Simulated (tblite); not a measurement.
# GFN1-xTB run of C2H5NO (SMILES NC1CO1)

What is the energy difference between two shapes of C2H5NO at GFN1-xTB? 

Program for the calculation: tblite 0.8.0.

26 further runs of the same task are left out: 26 set aside as unsound or not needed.

**1. The molecule**

C2H5NO: 9 atoms, total charge 0, spin state singlet. As SMILES, `NC1CO1`. Geometry: optimised at GFN1-xTB. This is one conformer, not always the lowest.

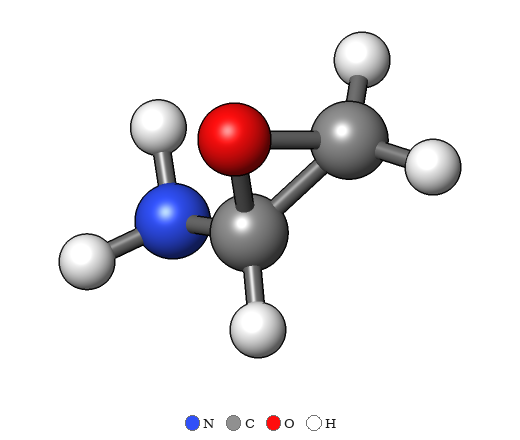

The structure, seen from a chosen angle (nitrogen blue, carbon grey, oxygen red, hydrogen white).

**2. The harmonic vibrations at GFN1-xTB**

molecule.xyz reads:

```xyz
9

N     -0.952182     0.928368    -0.377318
C      0.228865     0.405717     0.224495
C      0.364319    -1.031038     0.433925
O      1.076108    -0.367543    -0.585455
H     -1.278853     0.273894    -1.079823
H     -0.725207     1.800508    -0.842164
H      0.730416     1.108606     0.889515
H      0.973921    -1.414722     1.249915
H     -0.417398    -1.703821     0.086909
```

calc.py reads:

```python
# GFN1-xTB harmonic vibrations
import json
import numpy as np
from tblite.interface import Calculator
from tblite.interface import symbols_to_numbers
from ase.data import atomic_masses

symbols = list(map(str, np.loadtxt("molecule.xyz", skiprows=2, usecols=0, dtype=str, ndmin=1)))
numbers = np.array(symbols_to_numbers(symbols))
positions = np.loadtxt("molecule.xyz", skiprows=2, usecols=(1, 2, 3), ndmin=2) / 0.5291772

tb = Calculator("GFN1-xTB", numbers, positions, charge=0, uhf=0)
tb.set("verbosity", 0)
tb.set("accuracy", 0.01)
sp = tb.singlepoint()
h = 0.005  # bohr
n = positions.size
H, D = np.zeros((n, n)), np.zeros((n, 3))
for a in range(n):
    g, d = [], []
    for sign in (1, -1):
        x = positions.ravel().copy()
        x[a] += sign * h
        tb.update(x.reshape(-1, 3))
        y = tb.singlepoint()
        g.append(y.get('gradient').ravel())
        d.append(y.get('dipole'))
    H[a], D[a] = (g[0] - g[1]) / (2 * h), (d[0] - d[1]) / (2 * h)
mass = np.repeat(atomic_masses[numbers], 3)
H = (H + H.T) / 2 / np.sqrt(np.outer(mass, mass))
# project out translations and rotations
com = positions - atomic_masses[numbers] @ positions / atomic_masses[numbers].sum()
T = [np.tile(v, len(numbers)) for v in np.eye(3)] + [np.cross(com, v).ravel() for v in np.eye(3)]
U, sv, _ = np.linalg.svd((np.array(T) * np.sqrt(mass)).T)
Q = U[:, (sv > 1e-3 * sv.max()).sum():]
w, V = np.linalg.eigh(Q.T @ H @ Q)
freq = np.sign(w) * np.sqrt(np.abs(w)) * 5140.487
inten = (((Q @ V).T / np.sqrt(mass)) @ D) ** 2
inten = inten.sum(axis=1) * 974.88
print(f"E = {sp.get('energy'):.8f} Eh, max gradient {np.abs(sp.get('gradient')).max():.2e} Eh/bohr")
print("mode   frequency/cm^-1   IR/(km/mol)")
for i, (v, s) in enumerate(zip(freq, inten), 1):
    print(f"{i:4d} {v:14.2f} {s:14.3f}")
zpe = freq[freq > 0].sum() / 2 / 219474.63
print(f"imaginary modes: {(freq < -10).sum()}, zero-point energy {zpe:.6f} Eh = {zpe * 2625.4996:.4f} kJ/mol")
out = {k: np.asarray(sp.get(k)).tolist() for k in ("energy", "gradient", "charges", "dipole", "orbital-energies", "orbital-occupations")}
out.update(symbols=symbols, positions=(positions * 0.529177210903).tolist(), frequencies=freq.tolist(), intensities=inten.tolist(), zpe=zpe)
json.dump(out, open("results.json", "w"))
```

Launch:

```bash
python calc.py
```

The program printed:

```text
E = -14.79997617 Eh, max gradient 2.89e-05 Eh/bohr
mode   frequency/cm^-1   IR/(km/mol)
   1         231.86         90.334
   2         395.72         19.922
   3         450.08         53.544
   4         857.83         32.763
   5         926.06         13.607
   6         962.15        346.843
   7         969.61          0.644
   8        1045.31          6.516
   9        1107.01          7.790
  10        1145.97         23.412
  11        1173.56         47.115
  12        1216.13         35.168
  13        1279.16         10.926
  14        1409.20         22.558
  15        1504.12         58.753
  16        1561.83        103.496
  17        3050.25         18.458
  18        3054.68         15.028
  19        3086.15         26.945
  20        3429.12          7.574
  21        3505.27          0.023
imaginary modes: 0, zero-point energy 0.073724 Eh = 193.5621 kJ/mol
```

Wall time 0.41 s (1 thread of Intel Xeon at 2.70GHz, shared host).

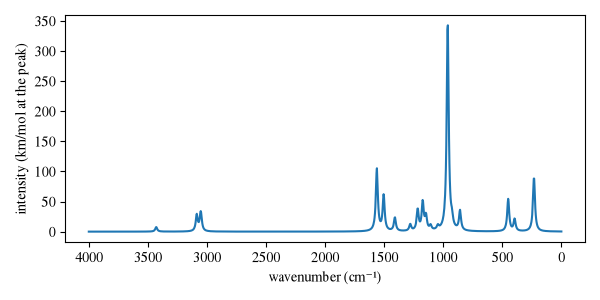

Harmonic infrared spectrum, unscaled, lines broadened by 10 cm⁻¹.

**3. The distorted shape: energy and gradient at GFN1-xTB**

xtb_job.py reads:

```python
import json
import numpy as np
from ase import Atoms
from ase.units import Bohr
from tblite.ase import TBLite
from ase.units import kcal, mol as mol_
from ase.units import Debye

system = Atoms(["N", "C", "C", "O", "H", "H", "H", "H", "H"], positions=Bohr * np.array([
    [-1.035644, 2.414229, -0.375850],
    [1.171538, 1.386596, 0.719398],
    [1.438443, -1.327807, 1.151200],
    [2.847007, -0.087107, -0.730116],
    [-1.820145, 1.192786, -1.627585],
    [-0.662820, 4.059954, -1.281047],
    [2.084483, 2.686728, 2.021211],
    [2.516871, -2.004877, 2.754652],
    [-0.737522, -3.235003, 0.119412],
]))
start = system.get_positions()

system.calc = TBLite(
    method="GFN1-xTB",
    multiplicity=1,
    accuracy=0.1,
    spin_polarization=1.0,
    verbosity=0,
)
print(f"Potential energy: {system.get_potential_energy() / (kcal / mol_):.6f} kcal/mol")
print(f"Dipole: {np.linalg.norm(system.get_dipole_moment()) / Debye:.4f} D")
print("Charges:", np.round(system.get_charges(), 4))
print("Forces (eV/angstrom):")
for a, F in zip(system, system.get_forces()):
    print(f"{a.symbol:<2} {F[0]:11.6f} {F[1]:11.6f} {F[2]:11.6f}")
json.dump(dict(energy=system.get_potential_energy(), forces=system.get_forces().tolist(), dipole=system.get_dipole_moment().tolist(), charges=system.get_charges().tolist(),
               symbols=system.get_chemical_symbols(), start=start.tolist(), final=system.positions.tolist()), open("results.json", "w"))
```

Launch:

```bash
python xtb_job.py
```

The program printed:

```text
Potential energy: -9241.028836 kcal/mol
Dipole: 1.1798 D
Charges: [-0.4921  0.3185  0.1647 -0.4574  0.2107  0.2116  0.0276  0.0325 -0.0162]
Forces (eV/angstrom):
N    -0.290622   -0.032639   -0.252165
C    -0.195650   -0.253411    0.310643
C    -2.474649   -1.651498   -1.860298
O    -0.479593   -0.586739    0.210477
H     0.103639   -0.031959    0.027208
H     0.109520   -0.042813    0.032919
H     0.104145    0.117186    0.098184
H    -0.206022   -0.413443   -0.130113
H     3.329232    2.895315    1.563145
```

Run time: 0.3 s. Hardware: 1 thread of Intel Xeon at 2.70GHz, shared host.

**4. Summary of results**

At GFN1-xTB:

| quantity | value |
| --- | --- |
| first shape: total energy | -14.79998 Eh |
| first shape: dipole moment | 1.07 D |
| first shape: HOMO energy | -11.53 eV |
| first shape: LUMO energy | -3.44 eV |
| first shape: HOMO–LUMO gap | 8.09 eV |
| first shape: largest force on an atom | 0.002 eV/Å |
| first shape: lowest harmonic wavenumber | 232 cm⁻¹ |
| first shape: highest harmonic wavenumber | 3505 cm⁻¹ |
| first shape: zero-point energy | 193.6 kJ/mol |
| distorted shape: total energy | -14.72652 Eh |
| distorted shape: dipole moment | 1.18 D |
| distorted shape: largest force on an atom | 4.681 eV/Å |
| energy change with the atoms displaced | 1.999 eV |

What this shows: With the atoms displaced the energy rises by 2.00 eV (46 kcal/mol). All 21 modes (first shape) are real, so the shape is a minimum at this level. Mulliken charges (first shape) run from -0.50 on N1 to +0.31 on C2. Mulliken charges (distorted shape) run from -0.49 on N1 to +0.32 on C2.
